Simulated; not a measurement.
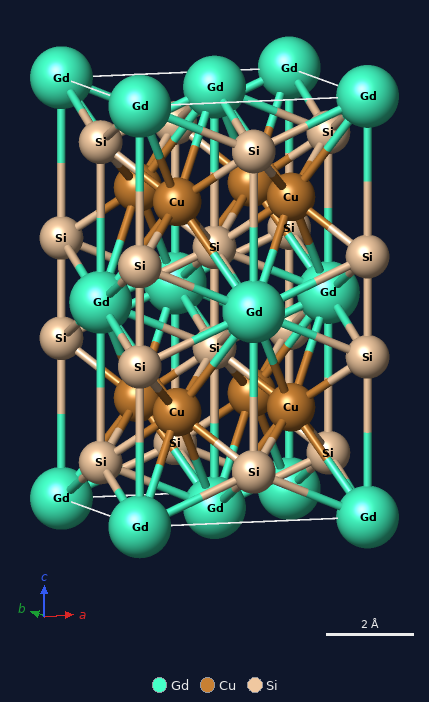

Figure 1. The input geometry (ball-and-stick view of the cell of the calculation, seen slightly off an axis). An atom can appear more than once, as a periodic image.

# GdCu2Si2: single-point calculation

- system: GdCu2Si2 (I4/mmm, 20 atoms in the cell)
- method: DFT, PBEsol, plane waves, PAW

The structure was built on a prototype by a generator; it need not be a known phase. The run did not end well.

Input:
```yaml
crystal:
  lattice:
    - [-3.9565648104, -3.9565648104, 0.0]
    - [3.9565648104, -3.9565648104, 0.0]
    - [0.0, 0.0, 9.8491779332]
  atoms:
    - { symbol: Gd, position: [0.5, 0.5, 0.0], spin: 7.65 }
    - { symbol: Gd, position: [0.5, 0.0, 0.5], spin: 7.65 }
    - { symbol: Gd, position: [1.0, 0.0, 0.0], spin: 7.65 }
    - { symbol: Gd, position: [1.0, 0.5, 0.5], spin: 7.65 }
    - { symbol: Cu, position: [0.25, 0.25, 0.25] }
    - { symbol: Cu, position: [0.25, 0.75, 0.75] }
    - { symbol: Cu, position: [0.75, 0.75, 0.25] }
    - { symbol: Cu, position: [0.75, 0.25, 0.75] }
    - { symbol: Cu, position: [0.25, 0.75, 0.25] }
    - { symbol: Cu, position: [0.25, 0.25, 0.75] }
    - { symbol: Cu, position: [0.75, 0.25, 0.25] }
    - { symbol: Cu, position: [0.75, 0.75, 0.75] }
    - { symbol: Si, position: [0.0, 0.5, 0.880726274] }
    - { symbol: Si, position: [0.0, 0.0, 0.380726274] }
    - { symbol: Si, position: [0.5, 0.0, 0.880726274] }
    - { symbol: Si, position: [0.5, 0.5, 0.380726274] }
    - { symbol: Si, position: [0.0, 0.5, 0.119273726] }
    - { symbol: Si, position: [0.0, 0.0, 0.619273726] }
    - { symbol: Si, position: [0.5, 0.0, 0.119273726] }
    - { symbol: Si, position: [0.5, 0.5, 0.619273726] }
  symmetry: { detect: false }
basis:
  ecutwfc: 420
  xc_grid: 2
  precision: f64
kpoints:
  mp_grid: { grid: [4, 4, 2], shift: [0.5, 0.5, 0.5] }
hamiltonian:
  xc: pbesol
scf:
  occupations: { method: gaussian, width: 0.025 }
  lower_state_search: "off"
  eigensolver: { kind: davidson }
output:
  forces: true
  eigenvalues: true
  stress: true
magnetization:
  spin_polarized: true
```

Machine: 8 threads of Arm Neoverse V1, 24 GiB of memory available, shared host.

Command:
```bash
dft run input.yaml --threads 8 --pin off --max-ram 14336MiB --backend cpu --events-out ev --progress --plain --runs-dir out
```

Log:
```
Engine: dft, aarch64-unknown-linux-gnu
Pseudopotentials: kind: paw
Pseudopotential: Gd, paw, valence charge 18, recommended cutoff 420 eV (normal), Gd.paw
Pseudopotential: Cu, paw, valence charge 19, recommended cutoff 420 eV (normal), Cu.paw
Pseudopotential: Si, paw, valence charge 4, recommended cutoff 420 eV (normal), Si.paw
Functional definition: PBEsol
  exchange = pbesol_x
  correlation = pbesol_c
Crystal: 20 atoms, lattice volume = 308.366 Å³
Basis set: ecut = 420 eV, 6005 PW (Γ), exchange–correlation on 80×80×144 points (8 copies of the dense FFT grid, shifted against one another)
Bands: 172, of which v1, the nominal top of the filled ones, is band 128 counted from 1 (127 counted from 0)
Symmetry: 1 space group operations
k-points: 16 of 32 (time reversal used)
Non-local potential: Gd, projectors of the file, l = 0: 3, l = 1: 2, l = 2: 2, l = 3: 3
Non-local potential: Cu, projectors of the file, l = 0: 3, l = 1: 2, l = 2: 3, l = 3: 1
Non-local potential: Si, projectors of the file, l = 0: 2, l = 1: 2, l = 2: 2
PAW form: soft (Blöchl's): semilocal exchange-correlation on the pseudo side does not see the compensation charge
PAW frozen core: Gd, regenerated for the run's functional, and the local potential with it (the file was generated under x = pbe(κ = 0.804, μ = 0.2195149727645171), c = pbe(β = 0.06672455060314922))
PAW frozen core: Cu, regenerated for the run's functional, and the local potential with it (the file was generated under x = pbe(κ = 0.804, μ = 0.2195149727645171), c = pbe(β = 0.06672455060314922))
PAW frozen core: Si, regenerated for the run's functional, and the local potential with it (the file was generated under x = pbe(κ = 0.804, μ = 0.2195149727645171), c = pbe(β = 0.06672455060314922))
PAW one-centre angular grid: Gd, 590 points (default); XC on 64 Gauss nodes
PAW one-centre angular grid: Cu, 590 points (default); XC on 64 Gauss nodes
PAW one-centre angular grid: Si, 110 points (default); XC on 64 Gauss nodes
Initial density: superposition of atomic densities (chi_scale 0.1, normalization cell, long waves kept (reshape's long-wave potential 0.00 eV rms))
Starting moments: Σ|m| = 30.6 μB on 4 of 20 sites
Initial wavefunctions: pseudopotential atomic-orbital guess
Functional: x = pbesol(κ = 0.804, μ = 0.12345679012345678), c = pbesol(β = 0.046)
SCF iter   1: F=—  HF=-94747.138199 eV  |F-HF|=—  |Δ(HF+E_count)|=         —  Δρ=7.51e-1 (↑5.41e-1 ↓7.51e-1)  dr2=5.19e3  dr2_m=1.19e2  M=4.561 μB ∫|m|=5.136 μB  β_m=0.02  ethr=1.00e-1  ⟨swp⟩=5.0  Hψ=15589  notcnv=0
Mixer restart at iter 1: flushing history
preconditioner: auto → Kerker (q_TF=auto, 2.645 Å⁻¹)  [metal: Δε(μ)=0.017 eV  Ē_g=8.777 eV  σ=0.025 eV  W_gap=0.36  n_scr=108 (ndim 8)  ℏωp=28.7 eV  f_vac=0.000  D(μ)=29.98/eV (n_scr^D=392)]
spin=Collinear: Kerker preconditioning applied to the charge; magnetization (m = ρ↑ − ρ↓) channel mixes plain (no charge-response kernel on spin).
SCF iter   2: F=—  HF=-94649.423935 eV  |F-HF|=—  |Δ(HF+E_count)|=    9.77e1  Δρ=3.97e-1 (↑3.66e-1 ↓3.97e-1)  dr2=1.81e3  dr2_m=1.44e1  M=15.509 μB ∫|m|=16.067 μB  β_m=0.05  ethr=1.00e-1  ⟨swp⟩=2.0  Hψ=11008  notcnv=0
Mixer restart at iter 2: flushing history
SCF iter   3: F=—  HF=-94618.974003 eV  |F-HF|=—  |Δ(HF+E_count)|=    3.04e1  Δρ=2.21e-1 (↑1.61e-1 ↓2.21e-1)  dr2=1.59e2  dr2_m=6.64e1  M=28.752 μB ∫|m|=29.973 μB  β_m=0.14  ethr=1.00e-1  ⟨swp⟩=2.2  Hψ=11020  notcnv=0
Mixer restart at iter 3: flushing history
SCF iter   4: F=—  HF=-94614.445889 eV  |F-HF|=—  |Δ(HF+E_count)|=    4.53e0  Δρ=1.91e-1 (↑1.32e-1 ↓1.91e-1)  dr2=1.08e2  dr2_m=5.04e1  M=28.606 μB ∫|m|=29.773 μB  β_m=0.22  ethr=6.19e-2  ⟨swp⟩=2.0  Hψ=11008  notcnv=0
Mixer restart at iter 4: flushing history
SCF iter   5: F=—  HF=-94608.493367 eV  |F-HF|=—  |Δ(HF+E_count)|=    5.95e0  Δρ=1.51e-1 (↑9.95e-2 ↓1.51e-1)  dr2=6.35e1  dr2_m=3.23e1  M=28.006 μB ∫|m|=29.697 μB  β_m=0.38  ethr=4.21e-2  ⟨swp⟩=2.0  Hψ=11008  notcnv=0
Mixer restart at iter 5: flushing history
SCF iter   6: F=—  HF=-94602.332551 eV  |F-HF|=—  |Δ(HF+E_count)|=    6.16e0  Δρ=1.01e-1 (↑6.01e-2 ↓1.01e-1)  dr2=3.10e1  dr2_m=1.38e1  M=27.647 μB ∫|m|=29.291 μB  β_m=0.74  ethr=2.48e-2  ⟨swp⟩=2.8  Hψ=11032  notcnv=0
Mixer restart at iter 6: flushing history
SCF iter   7: F=—  HF=-94597.492053 eV  |F-HF|=—  |Δ(HF+E_count)|=    4.84e0  Δρ=3.95e-2 (↑2.30e-2 ↓3.95e-2)  dr2=1.26e1  dr2_m=1.32e0  M=27.500 μB ∫|m|=28.483 μB  β_m=0.30  ethr=1.21e-2  ⟨swp⟩=2.6  Hψ=11322  notcnv=0
Mixer restart at iter 7: flushing history
spin-set hold released at iteration 7 (site moments contracting): the magnetisation degrees of freedom join the quasi-Newton model from the next iteration; the mixer history was flushed
SCF iter   8: F=—  HF=-94602.028286 eV  |F-HF|=—  |Δ(HF+E_count)|=    4.54e0  Δρ=2.79e-2 (↑1.68e-2 ↓2.79e-2)  dr2=5.74e0  dr2_m=8.29e-1  M=27.500 μB ∫|m|=28.491 μB  β_m=0.65  ethr=4.94e-3  ⟨swp⟩=4.8  Hψ=11423  notcnv=0
SCF iter   9: F=—  HF=-94607.706573 eV  |F-HF|=—  |Δ(HF+E_count)|=    5.68e0  Δρ=1.04e-2 (↑8.97e-3 ↓1.04e-2)  dr2=1.03e0  dr2_m=1.13e-2  M=27.557 μB ∫|m|=28.781 μB  β_m=0.62  ethr=2.24e-3  ⟨swp⟩=5.8  Hψ=15620  notcnv=0
```

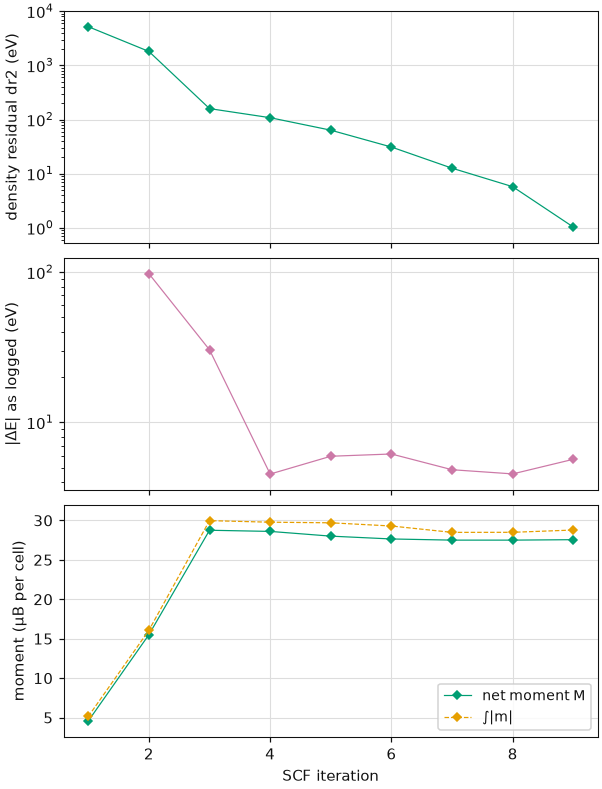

Figure 2. Convergence of the self-consistent field: density residual dr2, size of the energy change and magnetic moment against the SCF iteration. The run ended after 9 iterations. The net moment goes from 4.6 to 27.6 μB per cell.

```
Error: SIGTERM received: cancelled by the caller after 9 completed SCF iterations
```

What the run reported:

```json
{"quantity": "outcome", "value": "stopped at the time limit"}
{"quantity": "space group (tolerance 0.01 Å)", "value": "I4/mmm (139)"}
{"quantity": "wall time", "value": "46 s (CPU time 6 min)"}
{"quantity": "peak memory", "value": "2.7 GiB"}
```

Settings chosen away from the usual ones: crystal.symmetry set to {"detect": false}; scf.occupations.width set to 0.025 (from 0.05); scf.eigensolver.kind set to davidson; basis.precision set to f64. The run was cut off by its time limit, so the output is incomplete.
